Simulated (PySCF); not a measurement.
**Atomic calculation for Co⁻**

Co⁻, configuration 1s2 2s2 2p6 3s2 3p6 3d8 4s2, multiplicity 3. Computed at this level: unrestricted HF, dyall-av2z, non-relativistic, point nucleus (PySCF).

Input:
```python
from pyscf import gto, scf, dft, mp, cc
import basis_set_exchange as bse
mol = gto.M(atom="Co 0 0 0", charge=-1, spin=2, symmetry="D2h",
            basis=gto.basis.parse(bse.get_basis("dyall-av2z", elements=["Co"], fmt="nwchem")))
mf = scf.UHF(mol)
mf.irrep_nelec = {'Ag': (6, 4), 'B1g': (1, 1), 'B2g': (1, 1), 'B3g': (1, 1), 'B1u': (2, 2), 'B2u': (2, 2), 'B3u': (2, 2)}
mf.kernel()
```

The script is an equivalent of what the driver set up; the driver started from orbitals of its own, so the log can be shorter than this script's would be, and it computed the properties (radii, ⟨L²⟩, response) afterwards. It held the occupations shell by shell, which the script's counts by irreducible representation don't always enforce.

Hardware: 1 CPU thread, shared host.

The program's output (extracts):
```
damping factor = 0
level_shift factor = 0
DIIS = <class 'pyscf.scf.diis.CDIIS'>
diis_start_cycle = 1
diis_space = 10
diis_damp = 0
SCF conv_tol = 1e-09
SCF conv_tol_grad = None
number electrons alpha = 15  beta = 13
cycle= 1 E= -1381.34096736739  delta_E= -0.00544  |g|= 0.0252  |ddm|= 0.0245
cycle= 2 E= -1381.34106343504  delta_E= -9.61e-05  |g|= 0.00441  |ddm|= 0.0038
cycle= 3 E= -1381.34106757694  delta_E= -4.14e-06  |g|= 0.00328  |ddm|= 0.00226
cycle= 4 E= -1381.3410695231  delta_E= -1.95e-06  |g|= 0.000736  |ddm|= 0.000823
cycle= 5 E= -1381.3410704734  delta_E= -9.5e-07  |g|= 0.000239  |ddm|= 0.00171
cycle= 6 E= -1381.34107061479  delta_E= -1.41e-07  |g|= 9.56e-05  |ddm|= 0.00126
cycle= 7 E= -1381.34107067344  delta_E= -5.86e-08  |g|= 5.72e-05  |ddm|= 0.00102
cycle= 8 E= -1381.34107072989  delta_E= -5.64e-08  |g|= 4.04e-05  |ddm|= 0.00132
cycle= 9 E= -1381.34107079299  delta_E= -6.31e-08  |g|= 1.48e-05  |ddm|= 0.00265
cycle= 10 E= -1381.34107080051  delta_E= -7.53e-09  |g|= 1.57e-06  |ddm|= 0.00122
cycle= 11 E= -1381.34107080054  delta_E= -3.02e-11  |g|= 2.62e-07  |ddm|= 8.04e-05
converged SCF energy = -1381.34107080054  <S^2> = 2.1609053  2S+1 = 3.1054181
```

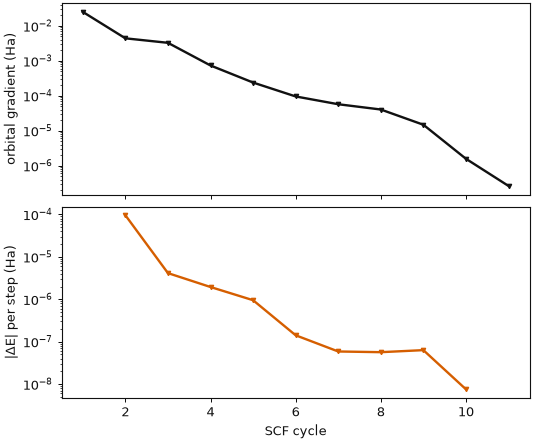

Fig. 1: Convergence: orbital gradient and change of the energy from step to step (the smallest changes aren't drawn) against the SCF cycle. The residual falls at every step. It goes from 0.025 to 2.6×10⁻⁷ in 11 steps.

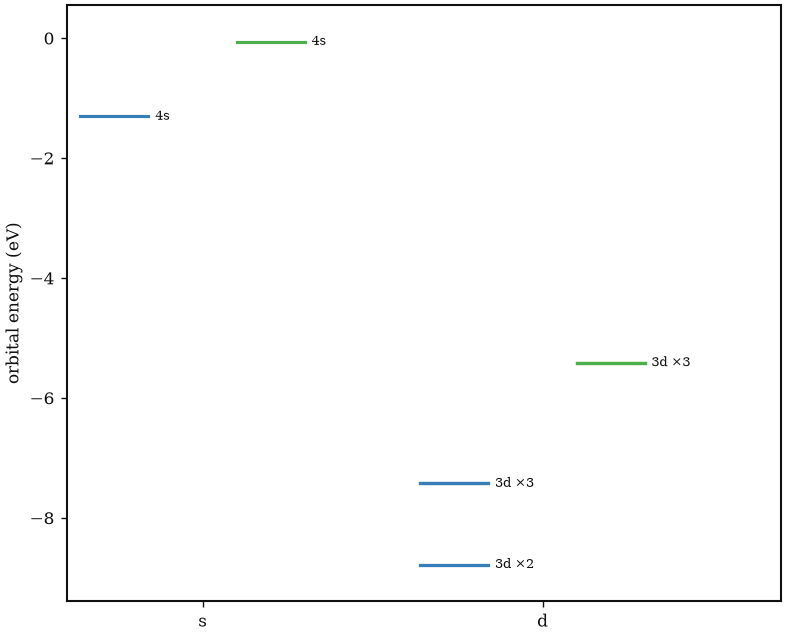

Fig. 2: Orbital energies of the mean field, from the top down to −8.78 eV, by angular momentum, α spin at the left of each column and β at the right; ×n counts the orbitals under one label. The highest filled orbital is 4s β at −0.0615 eV, the lowest empty one p β at 2.65 eV.

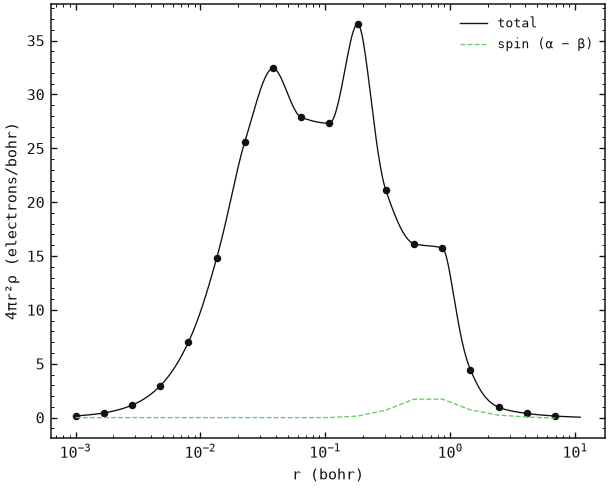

Fig. 3: Spherically averaged radial density 4πr²ρ of the mean field and its spin part; markers are the stored points, which are sparse, and the line is a monotone interpolation between them. The largest stored value is 36.5 electrons/bohr at r = 0.18 bohr. Root-mean-square radii of the shells: 2p 0.250, 2s 0.279, 3s 0.846, 3p 0.903, 3d 1.31, 4s 5.80 bohr.

Key numbers:

- outcome: converged
- total energy: −1381.3411 hartree
- kinetic energy: 1381.3381 hartree
- −E/T (1 by the virial theorem at the basis-set limit): 1.0000
- ⟨S²⟩: 2.161
- ⟨L²⟩: 12.03
- SCF iterations: 11
- CPU time: 39 s (integrals apart)

Remarks:

Caveats: unstable response matrix: no polarizability.
